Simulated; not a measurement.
## Run report: LuSe, single-point calculation

System: LuSe (2 atoms in the cell).
Method: DFT, PBE, plane waves, PAW, no spin polarisation.

The structure was built on a prototype by a generator; it need not be a known phase. Figures and captions count atoms from 1; the log counts them from 0 in places.

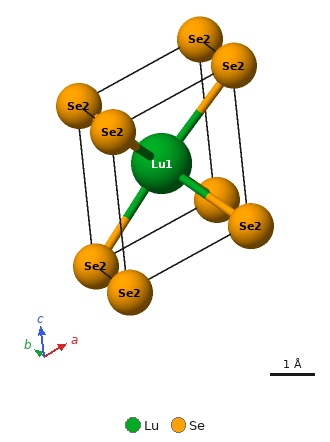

The structure as given in the input (ball-and-stick view of the cell of the calculation, seen slightly off an axis; atoms are numbered from 1 in the order of the input). Near neighbours in the crystal (not all of them lie inside the picture): Lu has 6 Se at 2.61 to 3.04 Å; Se has 6 Lu at 2.61 to 3.04 Å.

### The input
```yaml
crystal:
  lattice:
    - [0.0, 2.8193323906, 2.8193323906]
    - [2.8193323906, 0.0, 2.8193323906]
    - [2.8193323906, 2.8193323906, 0.0]
  atoms:
    - { symbol: Lu, position: [0.4975986409, 0.5216122316, 0.5024013591] }
    - { symbol: Se, position: [0.0053204085, -0.0478836765, -0.0053204085] }
basis:
  ecutwfc: 420
kpoints:
  mp_grid: { grid: [14, 14, 14] }
hamiltonian:
  xc: pbe
scf:
  occupations: { method: gaussian, width: 0.15 }
output:
  forces: true
  eigenvalues: true
  stress: true
```

Machine: 2 threads of Arm Neoverse V2, 24 GiB of memory available, shared host.

Command:
```bash
dft run input.yaml --threads 2 --pin off --max-ram 5120MiB --backend cpu --events-out ev --progress --plain --runs-dir out
```

### Output
```
Engine: dft, aarch64-unknown-linux-gnu
Pseudopotentials: kind: paw
Pseudopotential: Lu, paw, valence charge 25, recommended cutoff 420 eV (normal), Lu.paw
Pseudopotential: Se, paw, valence charge 16, recommended cutoff 420 eV (normal), Se.paw
Functional definition: PBE
  parameter kappa = 0.804
  parameter beta = 0.06672455060314922
  exchange = pbe_x(kappa = kappa, mu = beta*pi^2/3)
  correlation = pbe_c(beta = beta)
Crystal: 2 atoms, lattice volume = 44.820 Å³
Basis set: ecut = 420 eV, 893 PW (Γ), exchange–correlation on 54×54×54 points (8 copies of the dense FFT grid, shifted against one another)
Bands: 25, of which v1, the nominal top of the filled ones, is band 21 counted from 1 (20 counted from 0)
Symmetry: 2 space group operations
Space group: Cm (ITA 8), of the structure as read, at distance tolerance 3.6e-5 Å
k-points: 744 of 2744 (time reversal used)
Non-local potential: Lu, projectors of the file, l = 0: 3, l = 1: 2, l = 2: 2, l = 3: 3
Non-local potential: Se, projectors of the file, l = 0: 2, l = 1: 2, l = 2: 3, l = 3: 1
PAW form: soft (Blöchl's): semilocal exchange-correlation on the pseudo side does not see the compensation charge
PAW one-centre angular grid: Lu, 590 points (default); XC on 64 Gauss nodes
PAW one-centre angular grid: Se, 590 points (default); XC on 64 Gauss nodes
Initial density: superposition of atomic densities (neutral atoms: chi_scale 0, normalization atom), corrected by the library's trained network
Initial wavefunctions: pseudopotential atomic-orbital guess
Functional: x = pbe(κ = 0.804, μ = 0.2195149727645171), c = pbe(β = 0.06672455060314922)
SCF iter   1: F=—  HF=-20204.305490 eV  |F-HF|=—  |Δ(HF+E_count)|=         —  Δρ=1.32e-3  dr2=7.72e-4  ethr=1.77e-3  ⟨swp⟩=5.1  Hψ=89663  notcnv=0
preconditioner: auto → Kerker (q_TF=auto, 2.688 Å⁻¹)  [metal: Δε(μ)=0.006 eV  Ē_g=13.335 eV  σ=0.150 eV  W_gap=0.02  n_scr=14 (ndim 8)  ℏωp=29.9 eV  f_vac=0.000  D(μ)=1.08/eV (n_scr^D=8)]
SCF iter   2: F=—  HF=-20204.303284 eV  |F-HF|=—  |Δ(HF+E_count)|=   2.21e-3  Δρ=7.74e-4  dr2=2.96e-4  ethr=1.88e-6  ⟨swp⟩=3.1  Hψ=55369  notcnv=0
SCF iter   3: F=—  HF=-20204.303280 eV  |F-HF|=—  |Δ(HF+E_count)|=   3.48e-6  Δρ=3.04e-4  dr2=4.10e-5  ethr=7.21e-7  ⟨swp⟩=2.3  Hψ=34617  notcnv=0
SCF iter   4: F=—  HF=-20204.303252 eV  |F-HF|=—  |Δ(HF+E_count)|=   2.81e-5  Δρ=1.86e-4  dr2=1.13e-5  ethr=9.99e-8  ⟨swp⟩=3.1  Hψ=40926  notcnv=0
SCF iter   5: F=—  HF=-20204.303249 eV  |F-HF|=—  |Δ(HF+E_count)|=   3.62e-6  Δρ=8.58e-5  dr2=3.24e-6  ethr=2.76e-8  ⟨swp⟩=2.9  Hψ=44930  notcnv=0
SCF iter   6: F=—  HF=-20204.303249 eV  |F-HF|=—  |Δ(HF+E_count)|=   2.63e-7  Δρ=4.11e-5  dr2=9.20e-7  ethr=7.91e-9  ⟨swp⟩=2.0  Hψ=33009  notcnv=0
SCF iter   7: F=-20204.303249 eV  HF=-20204.303249 eV  |F-HF|=4.57e-9  |Δ(HF+E_count)|=   1.89e-8  Δρ=1.33e-5  dr2=8.33e-8  ethr=2.44e-10  ⟨swp⟩=8.2  Hψ=137217  notcnv=0
SCF 1 converged in 7 iterations: F = -20204.303249 eV  dr2 = 8.33e-8
  greatest PAW one-centre occupation: 1.000 electrons in one spin orbital (limit 2), on the Se atom at site 1 (counted from 0), in its partial waves of l = 2
SCF converged after 7 iterations
Free energy (F): -20204.303249 eV
Harris-Foulkes:  -20204.303249 eV  (|F-HF|=4.57e-9)
Internal energy: -20204.291114 eV  (E = F + TS)
E sigma→0 (E₀):  -20204.297181 eV
Entropy (-TS):   -0.012135 eV (-6.067 meV/atom)
Fermi energy:    15.631890 eV
--- Per-component energies (eV) ---
  E_band       = -283.399440
  E_kinetic    = 542.465639
  E_local      = -8714.843202  (includes V_loc(G=0)·N_el)
  E_nonlocal   = -20.262041
  E_hartree    = 3848.517696
  E_xc         = -325.134707
  E_vxc        = -360.261857  (∫ρ·V_xc dr)
  E_paw        = -9285.072795  (= ΣΔE_a)
  E_vpaw       = 572.464949  (= ΣTr[D̂ρ^β])
  E_aug_tail   = -0.000550  (compensation charges beyond the density's cutoff)
  E_ewald      = -6249.961155
  E_smearing   = -0.012135  (= −TS)
  E_closure    = -0.000000  (closes the sum)
  Σ components = -20204.303249   (vs F -20204.303249, Δ=0.00e0)
--- Forces (eV/Å), atoms counted from 1 ---
  atom   1  Lu    -1.47846265     0.00000000    -1.10277124
  atom   2  Se     1.47856937     0.00000000     1.10290218
  max |Σ_I F_I| component: 1.31e-4 eV/Å
--- Stress (GPa, compression-positive) ---
        6.006679       0.000000      -1.174103
        0.000000      -0.651314       0.000000
       -1.174103       0.000000       3.577138
  P = ⅓ Tr σ = 2.9775 GPa (29.775 kbar)
--- Band table (eV; the first three rows and the last of 744) ---
  k-point 0: bands = ["-41.7182", "-33.6755", "-33.6724", "-33.6639", "-33.6608", "-33.6593", "-12.4315", "-12.4124", "-12.3966", "-0.0982", "9.3707", "9.3819", "9.3820", "9.4992", "9.5331", "9.5382", "9.5423", "12.3112", "12.3385", "12.3710", "15.4803", "15.6729", "15.8573", "15.9770", "16.6378"]
  k-point 1: bands = ["-41.7180", "-33.6755", "-33.6724", "-33.6638", "-33.6608", "-33.6593", "-12.4339", "-12.4179", "-12.3991", "-0.0481", "9.3639", "9.3830", "9.3857", "9.5002", "9.5323", "9.5371", "9.5403", "11.8475", "12.2368", "12.3724", "15.4724", "15.7264", "15.8265", "16.2195", "16.9402"]
  k-point 2: bands = ["-41.7174", "-33.6755", "-33.6724", "-33.6638", "-33.6608", "-33.6593", "-12.4491", "-12.4274", "-12.4029", "0.0956", "9.3328", "9.3917", "9.3967", "9.5030", "9.5283", "9.5341", "9.5365", "11.0913", "11.9289", "12.1081", "15.4157", "15.8584", "15.9489", "17.0446", "17.6535"]
  k-point 743: bands = ["-41.7129", "-33.6753", "-33.6717", "-33.6636", "-33.6607", "-33.6588", "-12.5512", "-12.4844", "-12.4491", "0.7699", "9.3979", "9.4035", "9.4839", "9.5026", "9.5082", "9.5158", "9.5368", "9.6427", "11.2883", "11.5348", "13.7650", "16.6440", "17.7215", "19.2345", "19.3024"]
```

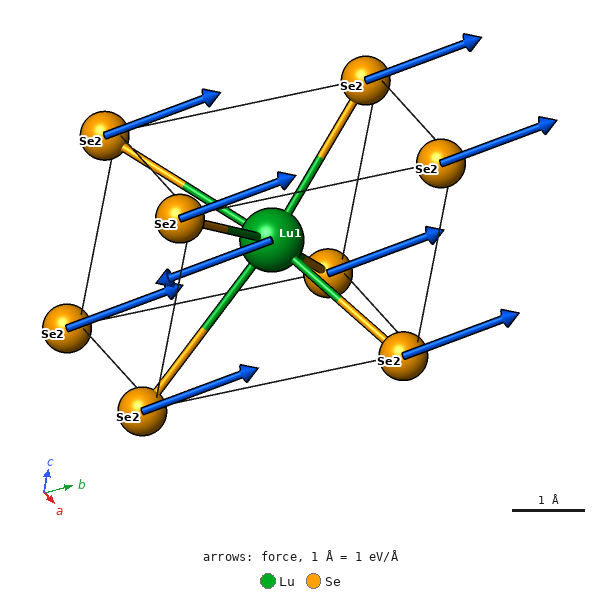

Forces on the atoms as blue arrows (ball-and-stick view of the cell of the calculation, seen slightly off an axis; atoms are numbered from 1 in the order of the input). The largest act on Se2 (1.84 eV/Å); Lu1 (1.84 eV/Å). The geometry is not a stationary point of this energy.

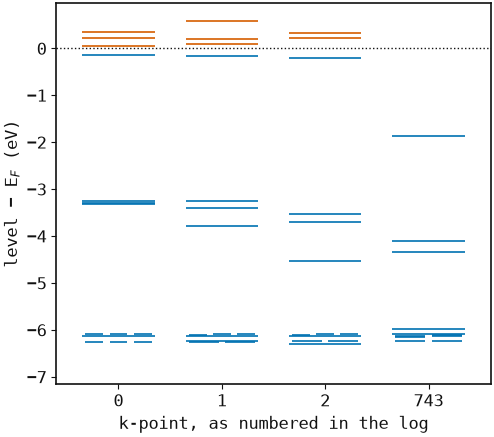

Kohn–Sham levels near the Fermi level (dotted) at the few k-points that the log prints; levels within 0.02 eV of each other stand side by side. The system is metallic on the full mesh.

### Summary

```tsv
quantity	value
outcome	converged
space group (tolerance 0.01 Å)	Cm (8)
electrons treated	41
free energy	−20204.3032 eV
Fermi energy	15.632 eV
gap on the k-point mesh	none (metallic)
pressure	2.98 GPa
largest force (length of the vector)	1.845 eV/Å
wall time	42 s (CPU time 84 s)
peak memory	0.96 GiB
```
